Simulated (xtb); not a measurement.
**C2H8GePS (charge −1): energy and gradient calculation**

System: C2H8GePS, charge −1.
Method: GFN-FF (xtb 6.7.1).

The geometry comes from this level: GFN2-xTB.

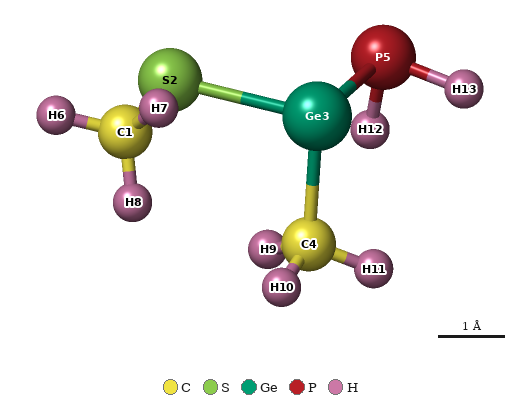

Fig. 1: The input geometry (ball-and-stick view, seen at a tilt; atoms are numbered from 1 in the order of the input). Sticks mark near contacts. Bond lengths as drawn: C–Ge 2.08 Å, C–H 1.09 Å, C–S 1.82 Å, Ge–P 2.43 Å, Ge–S 2.37 Å and H–P 1.37 to 1.38 Å.

**Input (in.coord)**
```
$coord angs
    -2.0651500     0.7764100     1.2875900  C
    -0.6879200     1.6607800     0.4929500  S
     0.8655900    -0.1061800     0.7451700  Ge
     0.1816000    -1.1895200    -0.8910000  C
     2.7330400     0.9260100    -0.4187400  P
    -2.8857300     1.4789500     1.4081600  H
    -1.7558500     0.3981700     2.2601900  H
    -2.3825300    -0.0525600     0.6592500  H
    -0.1107600    -0.5443700    -1.7190000  H
    -0.6825000    -1.8030800    -0.6229600  H
     0.9613900    -1.8647200    -1.2479900  H
     2.3605300     0.5555400    -1.6872900  H
     3.4682700    -0.2354100    -0.2663400  H
$end
```

**File input.inp**
```
$chrg -1
$spin 0
$end
```

Machine: 1 thread of Intel Xeon (Granite Rapids), 64 GiB of memory available, shared host.

Launched with:
```bash
xtb in.coord --gfnff --grad --input input.inp --parallel 1 > out.txt
```

**Output**
```
* xtb version 6.7.1
   ID    Z sym.   atoms
    1    6 C      1, 4
    2   16 S      2
    3   32 Ge     3
    4   15 P      5
    5    1 H      6-13

           -------------------------------------------------
          |                Calculation Setup                |
           -------------------------------------------------

          program call               : xtb in.coord --gfnff --grad --input input.inp --parallel 1
          coordinate file            : in.coord
          omp threads                :                     1

          ==================== Thresholds ====================
          CN  :   150.00000
          rep :   500.00000
          disp:  2500.00000
          HB1 :   250.00000
          HB2 :   450.00000

          Pauling EN used:
          Z : 1  EN :  2.20
          Z : 6  EN :  2.55
          Z :15  EN :  2.19
          Z :16  EN :  2.58
          Z :32  EN :  2.01
          electric field strengths (au): 0.000

           -------------------------------------------------
          |           Force Field Initialization            |
           -------------------------------------------------

          distances ...
          ----------------------------------------
          generating topology and atomic info file ...
          pair mat ...
          computing topology distances matrix with Floyd-Warshall algo ...
          making topology EEQ charges ...
          #fragments for EEQ constrain: 1
          ----------------------------------------
          generating topology and atomic info file ...
          pair mat ...
          computing topology distances matrix with Floyd-Warshall algo ...
          making topology EEQ charges ...
          #fragments for EEQ constrain: 1
          rings ...
          # BATM   64
          # H in HB   2

  atom   neighbors  erfCN metchar sp-hybrid imet pi  qest     coordinates
    1  C       4    3.49   0.00         3    0    0  -0.005   -3.902568    1.467202    2.433192
    2  S       2    1.88   0.00         3    0    0  -0.317   -1.299980    3.138419    0.931540
    3  Ge      3    2.68   0.05         3    0    0   0.092    1.635728   -0.200651    1.408167
    4  C       4    3.46   0.00         3    0    0  -0.066    0.343174   -2.247867   -1.683746
    5  P       3    2.76   0.01         3    0    0  -0.144    5.164697    1.749905   -0.791304
    6  H       1    0.97   0.00         0    0    0  -0.069   -5.453239    2.794810    2.661037
    7  H       1    0.97   0.00         0    0    0  -0.069   -3.318076    0.752432    4.271140
    8  H       1    0.97   0.00         0    0    0  -0.069   -4.502329   -0.099324    1.245802
    9  H       1    0.97   0.00         0    0    0  -0.069   -0.209306   -1.028710   -3.248439
   10  H       1    0.97   0.00         0    0    0  -0.069   -1.289738   -3.407327   -1.177224
   11  H       1    0.97   0.00         0    0    0  -0.069    1.816764   -3.523810   -2.358359
   12  H       1    0.98   0.00         0    0    0  -0.073    4.460755    1.049818   -3.188516
   13  H       1    0.98   0.00         0    0    0  -0.073    6.554080   -0.444860   -0.503310

          #atoms :   13
          #bonds :   12
          #angl  :   19
          #tors  :   17
          #nmol  :   1
          #optfrag :   1
           -------------------------------------------------
          |                   G F N - F F                   |
          |          A general generic force-field          |
          |                  Version 1.0.3                  |
           -------------------------------------------------
          Number of HB bonds (bound hydrogen)     0
          Number of HB bonds (unbound hydrogen)   12
          Number of XB bonds                      0

 E+G (total)                   0 d,  0 h,  0 min,  0.000 sec
 distance/D3 list               ...        0 min,  0.000 sec (  0.916%)
 non bonded repulsion           ...        0 min,  0.000 sec ( 16.629%)
 dCN                            ...        0 min,  0.000 sec (  4.435%)
 EEQ energy and q               ...        0 min,  0.000 sec (  9.221%)
 D3                             ...        0 min,  0.000 sec ( 14.181%)
 EEQ gradient                   ...        0 min,  0.000 sec (  4.990%)
 bonds                          ...        0 min,  0.000 sec ( 10.040%)
 bend and torsion               ...        0 min,  0.000 sec ( 13.739%)
 bonded ATM                     ...        0 min,  0.000 sec (  7.478%)
 HB/XB (incl list setup)        ...        0 min,  0.000 sec ( 13.159%)

         :::::::::::::::::::::::::::::::::::::::::::::::::::::
         ::                     SUMMARY                     ::
         :::::::::::::::::::::::::::::::::::::::::::::::::::::
         :: total energy              -2.500014697948 Eh    ::
         :: gradient norm              0.059185935414 Eh/a0 ::
         ::.................................................::
         :: bond energy               -1.433164752566 Eh    ::
         :: angle energy               0.004361843326 Eh    ::
         :: torsion energy             0.000556705438 Eh    ::
         :: repulsion energy           0.059583063701 Eh    ::
         :: electrostat energy        -1.121899522793 Eh    ::
         :: dispersion energy         -0.008993372982 Eh    ::
         :: HB energy                 -0.000000005796 Eh    ::
         :: XB energy                  0.000000000000 Eh    ::
         :: bonded atm energy         -0.000458656277 Eh    ::
         :: external energy            0.000000000000 Eh    ::
         :: add. restraining           0.000000000000 Eh    ::
         :: total charge              -1.000000000000 e     ::
         :::::::::::::::::::::::::::::::::::::::::::::::::::::

           -------------------------------------------------
          |                Property Printout                |
           -------------------------------------------------

molecular dipole:
                 x           y           z       tot (Debye)
 q only:       -0.206      -1.078       0.032       2.790

           -------------------------------------------------
          | TOTAL ENERGY               -2.500014697948 Eh   |
          | GRADIENT NORM               0.059185935414 Eh/α |
           -------------------------------------------------
########################################################################
[WARNING] Runtime exception occurred
-1- gfnff_setup: Could not read topology file.
########################################################################

------------------------------------------------------------------------
------------------------------------------------------------------------
 total:
 *  cpu-time:     0 d,  0 h,  0 min,  0.003 sec
 * ratio c/w:     1.000 speedup
 SCF:
 *  cpu-time:     0 d,  0 h,  0 min,  0.000 sec
 * ratio c/w:     0.999 speedup
```

**Standard error**
```
normal termination of xtb
```

**Results in brief**

```tsv
quantity	value
outcome	converged
total energy	−2.500015 hartree
dispersion energy	−0.008993 hartree
largest force	1.876 eV/Å
peak memory	0.068 GiB
```
